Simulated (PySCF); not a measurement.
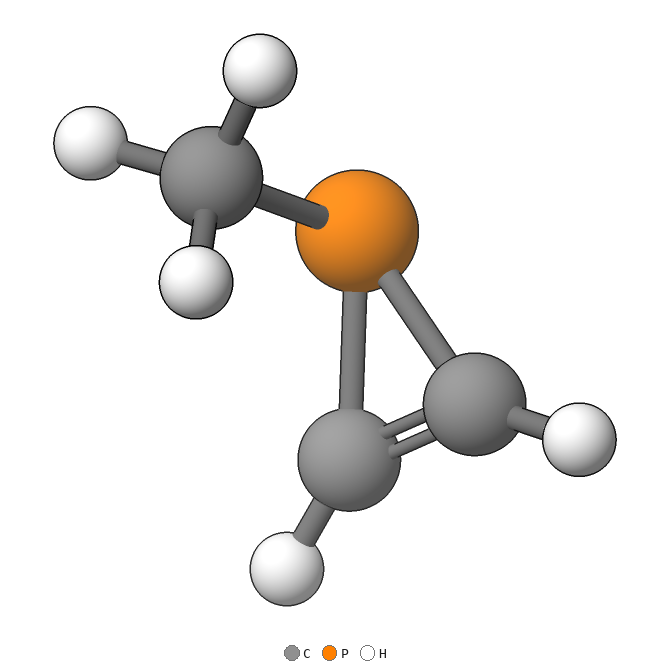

A ball-and-stick model of a molecule.

Computed geometry: GFN2-xTB optimisation. No frequency run is at hand to confirm it as a minimum.

> Count the atoms of each element.

C3H5P, 9 atoms: 3 carbon, 5 hydrogen and 1 phosphorus.

> Does it have rings?

Independent rings (smallest set): 1 of 3 members.

> Name some functional groups or characteristic bonds that it holds.

Among them: alkene.

> What is its SMILES?

CP1C=C1

> How many atoms are distinct by symmetry?

6: 1 C, 1 P, 2 C, 2 H, 1 H, 2 H.

More results for the same structure follow; atom numbers are the same in all pictures, views and colours differ.

### Shape

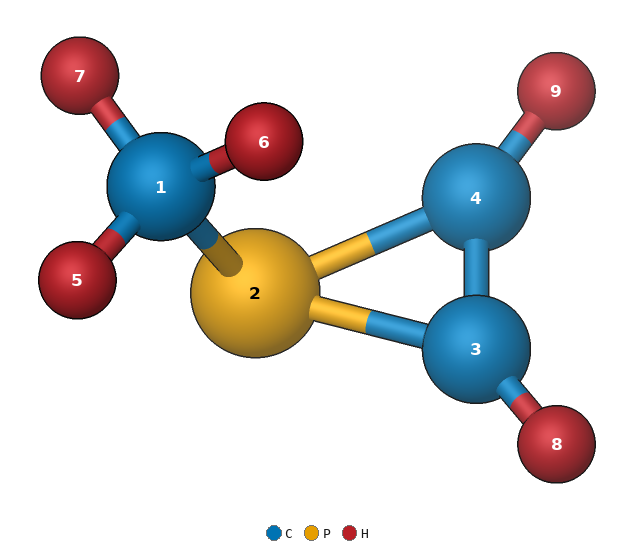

The atoms are numbered. No frequency run is at hand to confirm it as a minimum.

> How are the neighbours of atom 2 arranged?

P2 has 3 neighbours (C1 at 1.87, C3 at 1.84, C4 at 1.84 Å); the arrangement is trigonal pyramidal.

> How are the neighbours of atom 1 arranged?

C1 has 4 neighbours (P2 at 1.87, H5 at 1.09, H6 at 1.09, H7 at 1.09 Å); the arrangement is tetrahedral.

> What is the dihedral angle C1–P2–C3–C4?

94° in size, that is about perpendicular.

### Excitation

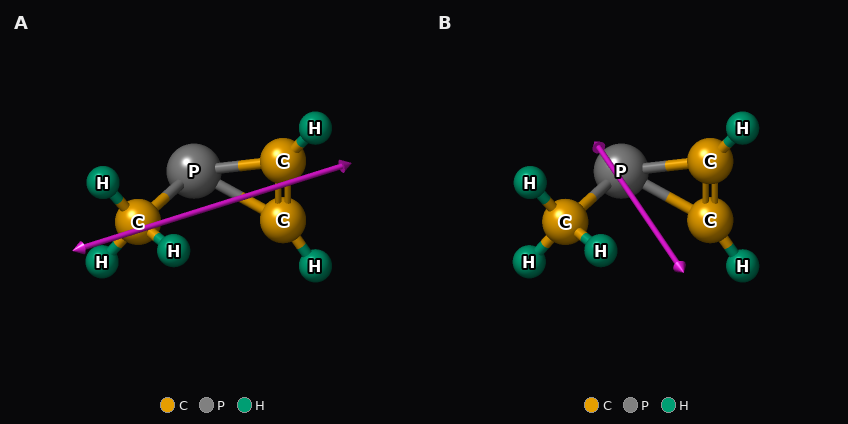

The double arrows show the directions of two transition dipoles from the ground state (lengths mean nothing). No frequency run is at hand to confirm it as a minimum. Method: TDDFT PBE0/def2-SVPD, vertical, gas phase, core orbitals frozen in the response (PySCF 2.14.0).

> One belongs to singlet state 4 and one to singlet state 7. Which is which?

A: state 4, 6.57 eV (189 nm), oscillator strength 0.067, mainly HOMO → LUMO+2 (weight 0.84).
B: state 7, 7.32 eV (169 nm), oscillator strength 0.19, mainly HOMO → LUMO+4 (weight 0.75).

### Polarisability

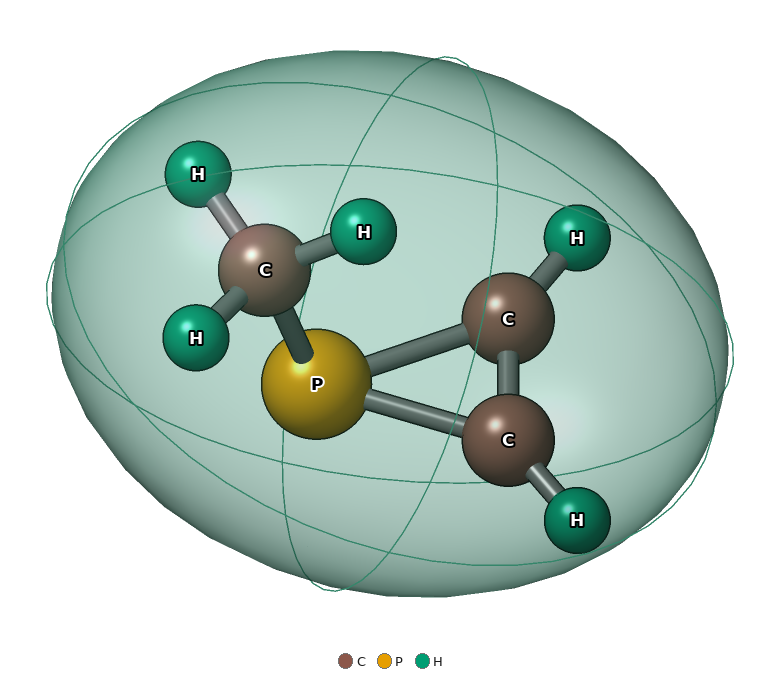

The ellipsoid shows the static dipole polarisability: its half-axes are proportional to the principal values. No frequency run is at hand to confirm it as a minimum. Level of theory: PBE0/def2-SVPD (PySCF 2.14.0).

> How large and how anisotropic is the polarisability?

Principal values 52.6, 53.1, 68.7 bohr³; mean 58.2 bohr³ (8.62 Å³); anisotropy 15.9 bohr³, so the longest axis is 1.31 times the shortest.

### Core levels

No frequency run is at hand to confirm it as a minimum. Properties computed with delta-SCF UKS SCAN, pcX-2 on the ionised atom, pcseg-1 elsewhere, spin-free X2C (PySCF 2.14.0).

Give the core-electron binding energies (to vacuum; p and d levels without spin–orbit splitting) of C1 1s, P2 1s, P2 2p, C3 1s.

```tsv
atom	level	binding energy (eV)
C1	1s	290.1
P2	1s	2150.1
P2	2p	136.7
C3	1s	290.6
```

The geometry is semi-empirical. Around P such bond lengths and angles can be off by a tenth of an ångström or more and by several degrees, and values that hang on the shape move with them.

Of two timed runs behind this (inputs of 9 atoms), the shorter needed 5.5 s of wall time and the longer 11 s, on one thread of Arm Neoverse V2. Of these: TDDFT PBE0/def2-SVPD, 5.5 s. The hosts were shared with other jobs.
